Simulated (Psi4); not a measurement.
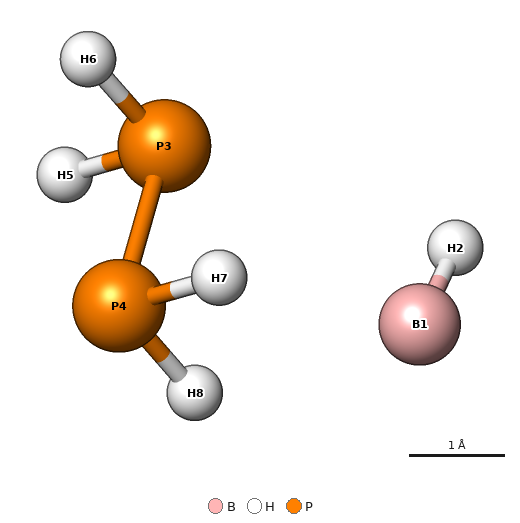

The input geometry (ball-and-stick view, seen at a tilt; atoms are numbered from 1 in the order of the input). Bond lengths as drawn: B–H 1.23 Å, H–P 1.42 Å and P–P 2.23 Å.

**Interaction calculation, with input and output: BP$_{2}$H$_{5}$ (part 1 of 2)**

- system: BP$_{2}$H$_{5}$
- method: BLYP/3-21G, RKS, dispersion D3(BJ) (Psi4 1.11)

Log
```
Psi4 1.11 release

  //>>>>>>>>>>>>>>>>>>>>>>>>>>>>>>>>>>>//
  //   ManyBody Setup: N-Body Levels 2 //
  //<<<<<<<<<<<<<<<<<<<<<<<<<<<<<<<<<<<//

    Model chemistry "(auto)" (§A):          3
        Number of 1-body computations:      2 (nocp: 0, cp: 2, vmfc_compute: 0)
        Number of 2-body computations:      1 (nocp: 0, cp: 1, vmfc_compute: 0)

    -----------------------------------------------------------------------
                               Psi4 1.11 release

    h
    h
    h

    -----------------------------------------------------------------------

    Memory:     1.5 GiB
    Threads:    1
                ecpint, einsums, f̶o̶r̶t̶e̶, gauxc, gcp, g̶d̶m̶a̶, geometric, g̶p̶u̶_̶d̶f̶c̶c̶,
                i̶n̶t̶e̶g̶r̶a̶t̶o̶r̶x̶x̶, i̶p̶i̶, libefp, m̶d̶i̶, m̶p̶2̶d̶, m̶r̶c̶c̶, ooo,
                o̶p̶e̶n̶f̶e̶r̶m̶i̶o̶n̶p̶s̶i̶4̶, pcmsolver, p̶s̶i̶4̶f̶o̶c̶k̶c̶i̶, p̶s̶i̶x̶a̶s̶,
                p̶y̶e̶i̶n̶s̶u̶m̶s̶, r̶e̶s̶p̶, s̶i̶m̶i̶n̶t̶, s̶n̶s̶m̶p̶2̶,
                v̶2̶r̶d̶m̶_̶c̶a̶s̶s̶c̶f̶

   => Loading Basis Set <=

    Name: 3-21G
    Role: ORBITAL
    Keyword: BASIS

   => BLYP-D3(BJ): Empirical Dispersion <=

        s6 =       1.000000
        s8 =       2.699600
        a1 =       0.429800
        a2 =       4.235900

         ---------------------------------------------------------
                                   SCF
                              RKS Reference
                        1 Threads,   1525 MiB Core
         ---------------------------------------------------------

  ==> Geometry <==

    Molecular point group: c1
    Full point group: C1

    Geometry (in Bohr), charge = 0, multiplicity = 1:

       Center              X                  Y                   Z               Mass
    ------------   -----------------  -----------------  -----------------  -----------------
      Gh(B)           0.000000000000     0.000000000000    -1.164449238507    11.009305360000
      Gh(H)           0.000000000000     0.000000000000     1.164449238507     1.007825032230
         P            4.466027546817     4.457315909379    -0.983715831868    30.973761998420
         P            4.225257541172     3.853075980764    -5.141888095587    30.973761998420
         H            6.952415799127     3.452567425734    -0.812053110632     1.007825032230
         H            5.396887738956     6.966040724491    -1.230514063853     1.007825032230
         H            1.732576500865     4.841950764954    -5.312908309941     1.007825032230
         H            3.310648993712     1.338681987274    -4.893086753909     1.007825032230

  Running in c1 symmetry.

  Rotational constants: A =      0.20000  B =      0.01968  C =      0.01808 [cm^-1]
  Rotational constants: A =   5995.70250  B =    590.12933  C =    542.02728 [MHz]
  Nuclear repulsion =   88.618855133790817

  Charge       = 0
  Multiplicity = 1
  Electrons    = 34
  Nalpha       = 17
  Nbeta        = 17

  ==> Algorithm <==

  SCF Algorithm Type is DF.
  DIIS enabled.
  MOM disabled.
  Fractional occupation disabled.
  Guess Type is SAD.
  Energy threshold   = 1.00e-06
  Density threshold  = 1.00e-06
  Integral threshold = 1.00e-12

  ==> Primary Basis <==

  Basis Set: 3-21G
    Blend: 3-21G
    Number of shells: 29
    Number of basis functions: 45
    Number of Cartesian functions: 45
    Spherical Harmonics?: false
    Max angular momentum: 1

  ==> DFT Potential <==

   => LibXC <=

    Version 7.1.2

   => Composite Functional: BLYP-D3BJ2B <=

    BLYP GGA Exchange-Correlation Functional

    Deriv               =              1
    GGA                 =           TRUE
    Meta                =          FALSE

    Exchange Hybrid     =          FALSE
    MP2 Hybrid          =          FALSE

   => Exchange Functionals <=

    1.0000     XC_GGA_X_B88

   => Correlation Functionals <=

    1.0000     XC_GGA_C_LYP

   => LibXC Density Thresholds  <==

    XC_GGA_C_LYP:  1.00E-14
    XC_GGA_X_B88:  1.00E-15

   => Molecular Quadrature <=

    Radial Scheme          =       TREUTLER
    Pruning Scheme         =           NONE
    Nuclear Scheme         =       TREUTLER

    Blocking Scheme        =         OCTREE
    BS radius alpha        =              1
    Pruning alpha          =              1
    Radial Points          =             75
    Spherical Points       =            302
    Total Points           =         172007
    Total Blocks           =           1347
    Max Points             =            256
    Max Functions          =             43
    Weights Tolerance      =       1.00E-15

   => Loading Basis Set <=

    Name: (3-21G AUX)
    Role: JKFIT
    Keyword: DF_BASIS_SCF

  ==> Integral Setup <==

  DFHelper Memory: AOs need 0.010 GiB; user supplied 0.949 GiB.
  SCF_SUBTYPE=INCORE selected. In-core MEM_DF algorithm will be used.
  Using in-core AOs.

  ==> MemDFJK: Density-Fitted J/K Matrices <==

    J tasked:                   Yes
    K tasked:                    No
    wK tasked:                   No
    Memory [MiB]:               971
    Algorithm:                 Core
    Schwarz Cutoff:           1E-12
    Mask sparsity (%):       2.8642
    Fitting Condition:        1E-10

   => Auxiliary Basis Set <=

  Basis Set: (3-21G AUX)
    Blend: DEF2-UNIVERSAL-JKFIT
    Number of shells: 131
    Number of basis functions: 499
    Number of Cartesian functions: 499
    Spherical Harmonics?: false
    Max angular momentum: 4

  Cached 100.0% of DFT collocation blocks in 0.169 [GiB].

  Minimum eigenvalue in the overlap matrix is 1.1678565855E-02.
  Reciprocal condition number of the overlap matrix is 3.0968314512E-03.
    Using symmetric orthogonalization.

  ==> Pre-Iterations <==

  SCF Guess: Superposition of Atomic Densities via on-the-fly atomic UHF (no occupation information).

   -------------------------
    Irrep   Nso     Nmo
   -------------------------
     A         45      45
   -------------------------
    Total      45      45
   -------------------------

  ==> Iterations <==

                           Total Energy        Delta E     RMS |[F,P]|

   @DF-RKS iter SAD:  -681.31369500971448   -6.81314e+02   0.00000e+00
   @DF-RKS iter   1:  -681.48939066795094   -1.75696e-01   6.96189e-03 DIIS/ADIIS
   @DF-RKS iter   2:  -681.48610418988449    3.28648e-03   7.00894e-03 DIIS/ADIIS
   @DF-RKS iter   3:  -681.55631194376463   -7.02078e-02   5.62004e-04 DIIS/ADIIS
   @DF-RKS iter   4:  -681.55696541203577   -6.53468e-04   4.97662e-05 DIIS
   @DF-RKS iter   5:  -681.55696954475661   -4.13272e-06   2.55533e-05 DIIS
   @DF-RKS iter   6:  -681.55697055190024   -1.00714e-06   5.09633e-06 DIIS
   @DF-RKS iter   7:  -681.55697059895522   -4.70550e-08   8.97058e-07 DIIS
  Energy and wave function converged.

  ==> Post-Iterations <==

   Electrons on quadrature grid:
      Ntotal   =   34.0000296504 ; deviation = 2.965e-05

    Orbital Energies [Eh]
    ---------------------

    Doubly Occupied:

       1A    -75.835447     2A    -75.833683     3A     -6.272187
       4A     -6.271172     5A     -4.501400     6A     -4.500596
       7A     -4.500284     8A     -4.499841     9A     -4.495210
      10A     -4.494430    11A     -0.646640    12A     -0.547789
      13A     -0.380590    14A     -0.333935    15A     -0.316832
      16A     -0.280683    17A     -0.201671

    Virtual:

      18A     -0.025410    19A      0.009068    20A      0.017933
      21A      0.032366    22A      0.076534    23A      0.140026
      24A      0.247741    25A      0.258947    26A      0.274784
      27A      0.372946    28A      0.386921    29A      0.410753
      30A      0.412890    31A      0.431904    32A      0.478299
      33A      0.513727    34A      0.606831    35A      0.707271
      36A      0.920361    37A      0.933566    38A      0.954770
      39A      1.006623    40A      1.268755    41A      1.797999
      42A      1.921706    43A      1.977688    44A      2.580644
      45A     12.060061

    Final Occupation by Irrep:
              A
    DOCC [    17 ]
    NA   [    17 ]
    NB   [    17 ]

  @DF-RKS Final Energy:  -681.55697059895522

   => Energetics <=

    Nuclear Repulsion Energy =             88.6188551337908166
    One-Electron Energy =               -1118.4328628667544763
    Two-Electron Energy =                 396.0828154514036896
    DFT Exchange-Correlation Energy =     -47.8158951203012492
    Empirical Dispersion Energy =          -0.0098831970941695
    VV10 Nonlocal Energy =                  0.0000000000000000
    Total Energy =                       -681.5569705989552176

Computation Completed

Properties will be evaluated at   0.000000,   0.000000,   0.000000 [a0]

Properties computed using the SCF density matrix

 Multipole Moments:

 ------------------------------------------------------------------------------------
     Multipole            Electronic (a.u.)      Nuclear  (a.u.)        Total (a.u.)
 ------------------------------------------------------------------------------------

 L = 1.  Multiply by 2.5417464519 to convert [e a0] to [Debye]
 Dipole X            :       -147.7369997          147.7618054            0.0248056
 Dipole Y            :       -141.2388584          141.2551193            0.0162608
 Dipole Z            :        104.1207643         -104.1326212           -0.0118568
 Magnitude           :                                                    0.0319424

 ------------------------------------------------------------------------------------

	total time  =          3 seconds =       0.05 minutes

    Psi4 run time: 0:00:02.44

    -----------------------------------------------------------------------
                               Psi4 1.11 release

    h
    h
    h

    -----------------------------------------------------------------------

    Memory:     1.5 GiB
    Threads:    1
                ecpint, einsums, f̶o̶r̶t̶e̶, gauxc, gcp, g̶d̶m̶a̶, geometric, g̶p̶u̶_̶d̶f̶c̶c̶,
                i̶n̶t̶e̶g̶r̶a̶t̶o̶r̶x̶x̶, i̶p̶i̶, libefp, m̶d̶i̶, m̶p̶2̶d̶, m̶r̶c̶c̶, ooo,
                o̶p̶e̶n̶f̶e̶r̶m̶i̶o̶n̶p̶s̶i̶4̶, pcmsolver, p̶s̶i̶4̶f̶o̶c̶k̶c̶i̶, p̶s̶i̶x̶a̶s̶,
                p̶y̶e̶i̶n̶s̶u̶m̶s̶, r̶e̶s̶p̶, s̶i̶m̶i̶n̶t̶, s̶n̶s̶m̶p̶2̶,
                v̶2̶r̶d̶m̶_̶c̶a̶s̶s̶c̶f̶

  ==> Geometry <==

    Molecular point group: c1
    Full point group: C1

    Geometry (in Bohr), charge = 0, multiplicity = 1:
```

Run time: the Psi4 run behind this (8 atoms in its input) took 9.6 s (wall time) on one thread of Intel Xeon at 2.6 GHz (Ice Lake). The host was shared with other jobs.
